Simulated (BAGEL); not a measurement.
# SiPH5O2 (SMILES O[SiH](O)P): HF/def2-SVP (density fitting with qzvpp-jkfit)

Aim: the vertical ionisation energy of SiPH5O2 at HF/def2-SVP (density fitting with qzvpp-jkfit), from 2 runs. 

The results are computed with BAGEL 1.2.2.

1 further run of the same task is left out (it didn't finish).

## (1) Starting point

The species is SiPH5O2 (9 atoms), meant as a singlet with charge 0. As SMILES, `O[SiH](O)P`. The shape is that of a GFN2-xTB optimisation. This is one conformer, not always the lowest.

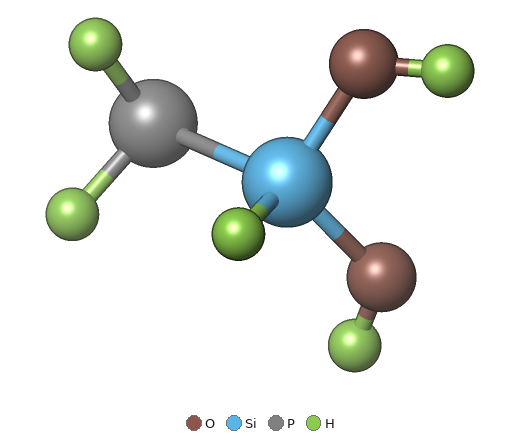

Viewed from a chosen angle; oxygen brown, silicon blue, phosphorus grey, hydrogen green.

## (2) The energy at HF/def2-SVP (density fitting with qzvpp-jkfit)

job.json reads:

```json
{ "bagel" : [

{
  "title" : "molecule",
  "basis" : "svp",
  "df_basis" : "qzvpp-jkfit",
  "angstrom" : "true",
  "geometry" : [
    { "atom" : "O", "xyz" : [      -0.598440,       0.732470,      -1.513690 ] },
    { "atom" : "Si", "xyz" : [       0.207740,       0.343260,      -0.166420 ] },
    { "atom" : "O", "xyz" : [       1.601890,      -0.349340,      -0.656660 ] },
    { "atom" : "P", "xyz" : [      -1.084670,      -1.145630,       0.891320 ] },
    { "atom" : "H", "xyz" : [      -0.114980,       0.885170,      -2.321200 ] },
    { "atom" : "H", "xyz" : [       0.531970,       1.560420,       0.580470 ] },
    { "atom" : "H", "xyz" : [       2.142750,      -0.850900,      -0.055190 ] },
    { "atom" : "H", "xyz" : [      -2.132590,      -0.271040,       1.092610 ] },
    { "atom" : "H", "xyz" : [      -0.553670,      -0.904410,       2.148760 ] }
  ]
},

{ "title" : "hf" },

{ "title" : "print", "file" : "orbitals.molden", "orbitals" : "true" }

]}
```

On the command line:

```sh
BAGEL_NUM_THREADS=1 BAGEL job.json > job.out
```

What it wrote:

```text
* using 1 threads per process

  ===============================================================
  ===============================================================

  *** Geometry ***

  { "atom" : "O", "xyz" : [     -1.130888,      1.384168,     -2.860460 ] },
  { "atom" : "Si", "xyz" : [      0.392572,      0.648667,     -0.314488 ] },
  { "atom" : "O", "xyz" : [      3.027133,     -0.660157,     -1.240908 ] },
  { "atom" : "P", "xyz" : [     -2.049729,     -2.164927,      1.684351 ] },
  { "atom" : "H", "xyz" : [     -0.217281,      1.672729,     -4.386432 ] },
  { "atom" : "H", "xyz" : [      1.005278,      2.948766,      1.096929 ] },
  { "atom" : "H", "xyz" : [      4.049211,     -1.607968,     -0.104294 ] },
  { "atom" : "H", "xyz" : [     -4.030011,     -0.512191,      2.064734 ] },
  { "atom" : "H", "xyz" : [     -1.046285,     -1.709087,      4.060568 ] },

  Number of auxiliary basis functions:      500

  Since a DF basis is specified, we compute 2- and 3-index integrals:
    o Being stored without compression. Storage requirement is 0.032 GB

  Number of basis functions:       89
  Number of electrons      :       50

    * METHOD: MOLECULE                             0.34

  *** RHF ***

  === Nuclear Repulsion ===
   232.6771551075

      * DIIS with orbital gradients will be used.

  === RHF iteration (svp) ===
      0       -781.81344933          0.02098895           0.10
      1       -781.98294003          0.01345885           0.09
      2       -782.07578066          0.00123823           0.09
      3       -782.07738919          0.00019588           0.10
      4       -782.07743817          0.00006065           0.09
      5       -782.07744254          0.00002429           0.09
      6       -782.07744312          0.00000626           0.09
      7       -782.07744317          0.00000137           0.09
      8       -782.07744317          0.00000037           0.09
      9       -782.07744317          0.00000012           0.09
     10       -782.07744317          0.00000005           0.09
     11       -782.07744317          0.00000001           0.09
     12       -782.07744317          0.00000001           0.09
    * SCF iteration converged.

    * Permanent dipole moment:
           (   -0.651638,    -0.142095,    -0.303429) a.u.

    * METHOD: HF                                   1.44

    * METHOD: PRINT                                0.02

  ===============================================================
```

Run time: 2 s. Hardware: 1 thread of Intel Xeon Platinum 8259CL at 2.50GHz (Skylake/Cascade Lake), shared host; peak memory 0.13 GiB.

## (3) The doublet cation, same level

calc.json reads:

```json
{ "bagel": [

{
  "title": "molecule",
  "basis": "svp",
  "df_basis": "qzvpp-jkfit",
  "angstrom": true,
  "geometry": [
    { "atom": "O", "xyz": [   -0.598440,    0.732470,   -1.513690 ] },
    { "atom": "Si", "xyz": [    0.207740,    0.343260,   -0.166420 ] },
    { "atom": "O", "xyz": [    1.601890,   -0.349340,   -0.656660 ] },
    { "atom": "P", "xyz": [   -1.084670,   -1.145630,    0.891320 ] },
    { "atom": "H", "xyz": [   -0.114980,    0.885170,   -2.321200 ] },
    { "atom": "H", "xyz": [    0.531970,    1.560420,    0.580470 ] },
    { "atom": "H", "xyz": [    2.142750,   -0.850900,   -0.055190 ] },
    { "atom": "H", "xyz": [   -2.132590,   -0.271040,    1.092610 ] },
    { "atom": "H", "xyz": [   -0.553670,   -0.904410,    2.148760 ] }
  ]
},
{
  "title": "uhf",
  "charge": 1,
  "nopen": 1
},
{
  "title": "print",
  "file": "orbitals.molden",
  "orbitals": true
}

]}
```

On the command line:

```sh
BAGEL_NUM_THREADS=1 BAGEL calc.json > calc.out
```

What it wrote:

```text
* using 1 threads per process

  ===============================================================
  ===============================================================

  *** Geometry ***

  { "atom" : "O", "xyz" : [     -1.130888,      1.384168,     -2.860460 ] },
  { "atom" : "Si", "xyz" : [      0.392572,      0.648667,     -0.314488 ] },
  { "atom" : "O", "xyz" : [      3.027133,     -0.660157,     -1.240908 ] },
  { "atom" : "P", "xyz" : [     -2.049729,     -2.164927,      1.684351 ] },
  { "atom" : "H", "xyz" : [     -0.217281,      1.672729,     -4.386432 ] },
  { "atom" : "H", "xyz" : [      1.005278,      2.948766,      1.096929 ] },
  { "atom" : "H", "xyz" : [      4.049211,     -1.607968,     -0.104294 ] },
  { "atom" : "H", "xyz" : [     -4.030011,     -0.512191,      2.064734 ] },
  { "atom" : "H", "xyz" : [     -1.046285,     -1.709087,      4.060568 ] },

  Number of auxiliary basis functions:      500

  Since a DF basis is specified, we compute 2- and 3-index integrals:
    o Being stored without compression. Storage requirement is 0.032 GB

  Number of basis functions:       89
  Number of electrons      :       50

    * METHOD: MOLECULE                             0.34

  *** Open-shell HF ***

  === Nuclear Repulsion ===
   232.6771551075

      * DIIS with orbital gradients will be used.

  === UHF iteration (svp) ===
      0       -781.43759802          0.04413425           0.19
      1       -781.63570218          0.02954846           0.18
      2       -781.70643778          0.01896815           0.20
      3       -781.75370520          0.00112449           0.19
      4       -781.75461426          0.00039098           0.19
      5       -781.75478070          0.00021406           0.19
      6       -781.75485406          0.00013435           0.19
      7       -781.75488954          0.00008741           0.18
      8       -781.75491416          0.00005555           0.22
      9       -781.75492953          0.00002691           0.19
     10       -781.75493272          0.00000920           0.18
     11       -781.75493292          0.00000428           0.18
     12       -781.75493299          0.00000210           0.18
     13       -781.75493302          0.00000109           0.18
     14       -781.75493304          0.00000055           0.18
     15       -781.75493304          0.00000027           0.18
     16       -781.75493304          0.00000014           0.19
     17       -781.75493304          0.00000007           0.18
     18       -781.75493304          0.00000005           0.18
     19       -781.75493304          0.00000003           0.18
     20       -781.75493304          0.00000002           0.17
     21       -781.75493304          0.00000001           0.18
     22       -781.75493304          0.00000001           0.20
    * SCF iteration converged.

    * S^2 (UHF) is 0.7637

    * Permanent dipole moment:
           (    0.567010,     0.994195,    -1.746162) a.u.

    * METHOD: UHF                                  4.48

    * METHOD: PRINT                                0.03

  ===============================================================
```

It took 5.1 s on 1 thread of Intel Xeon Platinum 8259CL at 2.50GHz (Skylake/Cascade Lake), shared host; peak memory 0.13 GiB.

## (4) Outcome

At HF/def2-SVP (density fitting with qzvpp-jkfit):

```
                                          quantity          value
                     singlet SiPH5O2: total energy  -782.07744 Eh
                    singlet SiPH5O2: dipole moment         1.86 D
                      singlet SiPH5O2: HOMO energy       -9.90 eV
                      singlet SiPH5O2: LUMO energy        4.13 eV
                    singlet SiPH5O2: HOMO–LUMO gap       14.04 eV
                      doublet cation: total energy  -781.75493 Eh
                              doublet cation: ⟨S²⟩          0.764
vertical ionisation energy (to the doublet cation)       8.776 eV
```

What this shows: The vertical ionisation energy comes to 8.78 eV (202 kcal/mol). The negative HOMO energy of the first species, 9.90 eV, lies 1.13 eV above that difference.
